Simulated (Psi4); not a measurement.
**GeNH4Cl (SMILES [NH2][GeH2][Cl]) at B3LYP/6-31G(d) (Cartesian functions)**

What is the energy change on altering one bond length of GeNH4Cl at B3LYP/6-31G* (Cartesian functions)? 

The calculation is run with Psi4 1.11.

1 further run of the same task is left out (set aside as unsound or not needed).

**1. The structure to begin with**

GeNH4Cl has 7 atoms, charge 0, and is taken as a singlet. SMILES: `[NH2][GeH2][Cl]`. The shape is that of a PBE0-D4/def2-TZVP optimisation. This is one conformer, not always the lowest.

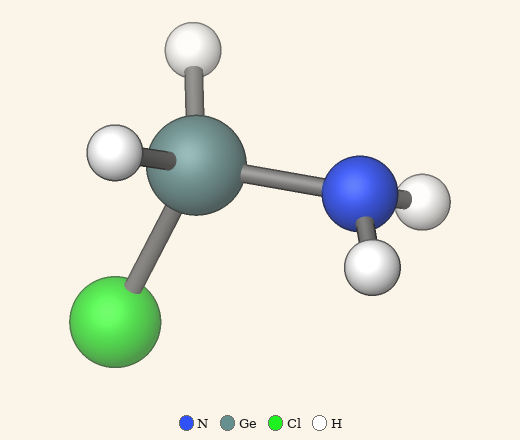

The structure, seen from a chosen angle (nitrogen blue, germanium teal, chlorine green, hydrogen white).

**2. Energy and forces at B3LYP/6-31G(d) (Cartesian functions)**

clgeh4n.dat reads:

```
memory 1.6 GB

molecule mol {
  0 1
  N
  Ge 1 r2
  Cl 2 r3 1 a3
  H 1 r4 2 a4 3 d4
  H 1 r5 4 a5 2 d5
  H 2 r6 1 a6 5 d6
  H 2 r7 6 a7 1 d7

  r2 = 1.817825
  r3 = 2.17566
  a3 = 112.79902
  r4 = 1.01041
  a4 = 114.97642
  d4 = 63.95289
  r5 = 1.010337
  a5 = 109.06445
  d5 = 130.83004
  r6 = 1.529861
  a6 = 108.67206
  d6 = 179.00947
  r7 = 1.529784
  a7 = 115.10104
  d7 = 122.11281
  symmetry c1
  no_reorient
  no_com
}

set globals {
  basis                6-31G*
  puream               false
  e_convergence        1e-09
  d_convergence        1e-08
  scf_type             pk
  dft_radial_points    99
  dft_spherical_points 590
}

E, wfn = gradient("b3lyp", return_wfn=True)
oeprop(wfn, "DIPOLE", "LOWDIN_CHARGES", "QUADRUPOLE")
print_variables()
```

Launch:

```sh
$ psi4 -i clgeh4n.dat -o clgeh4n.out -n 1
```

clgeh4n.out:

```text
[...]
  Running in c1 symmetry.
[...]
  Nuclear repulsion =  274.823488918745738
[...]
  Multiplicity = 1
[...]
  Nalpha       = 30
  Nbeta        = 30
[...]
    Number of basis functions: 77
[...]
   @RKS iter   1: -2592.53533144186395   -1.74238e+00   3.82866e-02 ADIIS/DIIS
[...]
   @RKS iter  12: -2594.16782360078832    3.18323e-12   1.82020e-09 DIIS
[...]
    Orbital Energies [Eh]
    ---------------------
    Doubly Occupied:
       1A   -398.787827     2A   -101.519783     3A    -49.843812
       4A    -44.369092     5A    -44.367916     6A    -44.367896
       7A    -14.338254     8A     -9.437751     9A     -7.199203
      10A     -7.193043    11A     -7.192811    12A     -6.270419
      13A     -4.443351    14A     -4.439941    15A     -4.439520
      16A     -1.247463    17A     -1.246455    18A     -1.244238
      19A     -1.241744    20A     -1.241657    21A     -0.861470
      22A     -0.799398    23A     -0.563010    24A     -0.501266
      25A     -0.405834    26A     -0.374649    27A     -0.373016
      28A     -0.311712    29A     -0.300817    30A     -0.273470
[...]
  @RKS Final Energy: -2594.16782360078832
   => Energetics <=
    Nuclear Repulsion Energy =            274.8234889187457384
    One-Electron Energy =               -4153.8541815307271463
    Two-Electron Energy =                1378.0285665697660988
    DFT Exchange-Correlation Energy =     -93.1656975585728873
    Empirical Dispersion Energy =           0.0000000000000000
    VV10 Nonlocal Energy =                  0.0000000000000000
    Total Energy =                      -2594.1678236007883243
[...]
  -Total Gradient:
     Atom            X                  Y                   Z
    ------   -----------------  -----------------  -----------------
       1        0.000049118605    -0.005151319993     0.003580778209
       2        0.000026859332    -0.005983032660    -0.000531030506
       3       -0.000000473171     0.009938675787    -0.004960890139
       4        0.004067298527     0.001932854187     0.001637638011
       5       -0.004120179610     0.001958792316     0.001667010136
       6        0.001940531978    -0.001341204191    -0.000691561867
       7       -0.001963154774    -0.001352732396    -0.000696727525
[...]
 Multipole Moments:
 ------------------------------------------------------------------------------------
     Multipole            Electronic (a.u.)      Nuclear  (a.u.)        Total (a.u.)
 ------------------------------------------------------------------------------------
 L = 1.  Multiply by 2.5417464519 to convert [e a0] to [Debye]
 Dipole X            :          0.0002371           -0.0001426            0.0000945
 Dipole Y            :          1.6877614           -1.2716130            0.4161484
 Dipole Z            :          3.4066030           -4.0310629           -0.6244599
 Magnitude           :                                                    0.7504196
 L = 2.  Multiply by 1.3450342976 to convert [e a0^2] to [Debye ang]
 Quadrupole XX       :        -43.1909908           16.7392639          -26.4517270
 Quadrupole XY       :          0.0004271           -0.0000689            0.0003583
[...]
```

Wall time 13 s (1 thread of Intel Xeon 6975P-C (Granite Rapids), shared host); peak memory 0.97 GiB.

**3. The distorted shape: a single-point energy at B3LYP/6-31G(d) (Cartesian functions)**

job.py reads:

```python
import psi4

psi4.set_memory(1600000000)
psi4.set_num_threads(1)
psi4.set_output_file('run.log', False)

geom = psi4.geometry("""
N
Ge 1 1.817825
Cl 2 2.17566 1 112.79902
H 1 1.01041 2 114.97642 3 63.95289
H 1 1.010337 4 109.06445 2 130.83004
H 2 1.529861 1 108.67206 5 179.00947
H 2 2.2947 6 115.10104 1 122.11281
symmetry c1
no_reorient
no_com
""")

options = {'basis': '6-31G*', 'reference': 'rks', 'puream': False, 'e_convergence': 1e-09, 'd_convergence': 1e-08, 'scf_type': 'pk', 'dft_radial_points': 99, 'dft_spherical_points': 590}
psi4.set_options(options)

E = psi4.energy('b3lyp')
print('E =', round(E, 9))
for k, v in sorted(psi4.core.scalar_variables().items()):
    print(f'{k:45s} {v:18.10f}')
```

Launch:

```sh
$ python job.py
```

run.log:

```text
[...]
  Running in c1 symmetry.
[...]
  Nuclear repulsion =  270.292823758584746
[...]
  Multiplicity = 1
[...]
  Nalpha       = 30
  Nbeta        = 30
[...]
    Number of basis functions: 77
[...]
   @RKS iter   1: -2592.25107457830654   -1.68057e+00   3.88024e-02 ADIIS/DIIS
[...]
   @RKS iter  13: -2594.09746857064692   -3.18323e-12   2.33564e-09 DIIS
[...]
    Orbital Energies [Eh]
    ---------------------
    Doubly Occupied:
       1A   -398.809682     2A   -101.532697     3A    -49.863758
       4A    -44.389327     5A    -44.388440     6A    -44.387609
       7A    -14.348757     8A     -9.450473     9A     -7.212082
      10A     -7.205680    11A     -7.205471    12A     -6.289135
      13A     -4.461547    14A     -4.459376    15A     -4.457618
      16A     -1.265102    17A     -1.263689    18A     -1.262049
      19A     -1.260385    20A     -1.259379    21A     -0.871139
      22A     -0.810276    23A     -0.556752    24A     -0.508770
      25A     -0.414100    26A     -0.384296    27A     -0.337986
      28A     -0.319277    29A     -0.283731    30A     -0.279675
[...]
  @RKS Final Energy: -2594.09746857064692
   => Energetics <=
    Nuclear Repulsion Energy =            270.2928237585847455
    One-Electron Energy =               -4144.0323167697224562
    Two-Electron Energy =                1372.7155012657503903
    DFT Exchange-Correlation Energy =     -93.0734768252593767
    Empirical Dispersion Energy =           0.0000000000000000
    VV10 Nonlocal Energy =                  0.0000000000000000
    Total Energy =                      -2594.0974685706469245
[...]
 Multipole Moments:
 ------------------------------------------------------------------------------------
     Multipole            Electronic (a.u.)      Nuclear  (a.u.)        Total (a.u.)
 ------------------------------------------------------------------------------------
 L = 1.  Multiply by 2.5417464519 to convert [e a0] to [Debye]
 Dipole X            :         -1.0407306            0.6384948           -0.4022358
 Dipole Y            :          1.0779939           -0.9457531            0.1322408
 Dipole Z            :          3.0208818           -3.7887014           -0.7678196
 Magnitude           :                                                    0.8768285
[...]
```

The script printed:

```text
E = -2594.097468571
CURRENT ENERGY                                  -2594.0974685706
CURRENT REFERENCE ENERGY                        -2594.0974685706
DD SOLVATION ENERGY                                 0.0000000000
DFT FUNCTIONAL TOTAL ENERGY                     -2594.0974685706
DFT TOTAL ENERGY                                -2594.0974685706
DFT VV10 ENERGY                                     0.0000000000
DFT XC ENERGY                                     -93.0734768253
GRID ELECTRONS ALPHA                               30.0000000284
GRID ELECTRONS BETA                                30.0000000284
GRID ELECTRONS TOTAL                               60.0000000568
NUCLEAR REPULSION ENERGY                          270.2928237586
ONE-ELECTRON ENERGY                             -4144.0323167697
PCM POLARIZATION ENERGY                             0.0000000000
PE ENERGY                                           0.0000000000
SCF ITERATION ENERGY                            -2594.0974685706
SCF ITERATIONS                                     13.0000000000
SCF TOTAL ENERGY                                -2594.0974685706
TWO-ELECTRON ENERGY                              1372.7155012658
XC GRID RADIAL POINTS                              99.0000000000
XC GRID SPHERICAL POINTS                          590.0000000000
XC GRID TOTAL POINTS                           389513.0000000000
```

Wall time 9.6 s (1 thread of Intel Xeon 6975P-C (Granite Rapids), shared host); peak memory 0.95 GiB.

**4. Outcome**

At B3LYP/6-31G* (Cartesian functions):

| quantity | value |
| --- | --- |
| first shape: total energy | -2594.16782 Eh |
| first shape: dipole moment | 1.91 D |
| first shape: HOMO energy | -7.44 eV |
| first shape: LUMO energy | 0.12 eV |
| first shape: HOMO–LUMO gap | 7.56 eV |
| first shape: largest force on an atom | 0.571 eV/Å |
| distorted shape: total energy | -2594.09747 Eh |
| distorted shape: dipole moment | 2.23 D |
| distorted shape: HOMO energy | -7.61 eV |
| distorted shape: LUMO energy | -2.17 eV |
| distorted shape: HOMO–LUMO gap | 5.44 eV |
| energy change with the Ge2–H7 bond stretched from 1.530 to 2.295 Å | 1.914 eV |

With the Ge2–H7 bond stretched from 1.530 to 2.295 Å the energy rises by 1.91 eV (44 kcal/mol). The first shape isn't relaxed at this level, so the change isn't measured from a minimum. The largest force (first shape) is 0.57 eV/Å: the shape isn't a stationary point for this species at this level.
